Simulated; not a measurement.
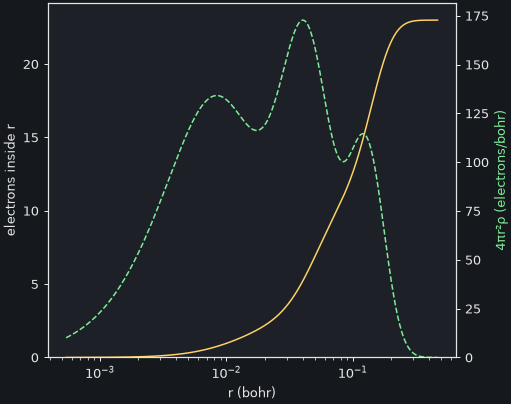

System: the neptunium ion Np⁷⁰⁺, configuration [Ar] 3d5 (high spin). All numbers are computed, not measured: scalar-relativistic Kohn-Sham, SCAN, spin-polarised, spherical densities, finite nucleus (the in-house radial solver).

The plot shows the number of electrons inside radius r (solid) and the radial density 4πr²ρ (dashed).

### What does the plot show?

The count levels off at 23 electrons. Half of them lie within 0.0892 bohr, 90 % within 0.184 bohr and 99 % within 0.263 bohr. The radial density has minima at 0.0173 and 0.0838 bohr, where the count stands at 1.9 and 11.0; these part the shells that the density resolves.

Cost: the run behind this took 0.13 s on one thread (processor not recorded).
